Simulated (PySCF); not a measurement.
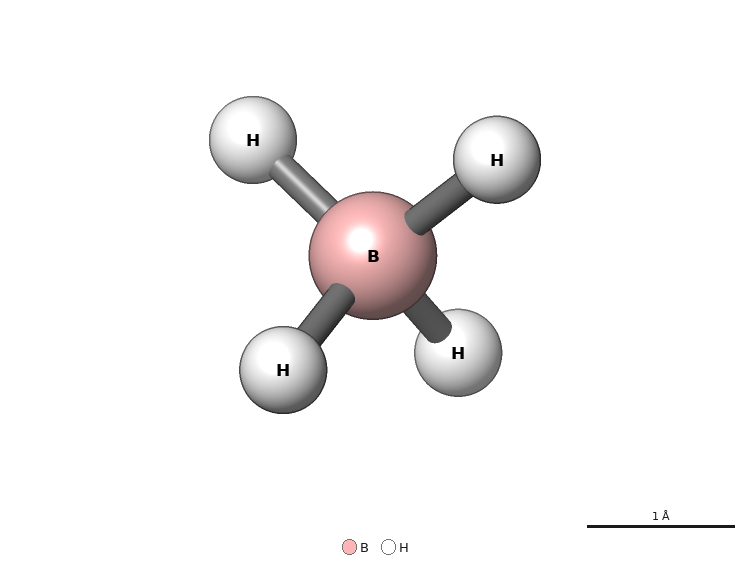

Figure made from data computed with PySCF.

Ball-and-stick drawing of a structure.

The species has charge −1 and is a spin singlet.

Q: Give the formula.

A: BH4(-), 5 atoms: 1 boron and 4 hydrogen.

Q: How many sets of symmetry-equivalent atoms are there?

A: 2: 1 B, 4 H.

Q: Give the symmetry (Schoenflies symbol).

A: Td.

The PBE0-D3(BJ)/def2-SVP geometry optimisation behind this (5 atoms in its input) took 0.8 s of wall time on one thread (processor not recorded).
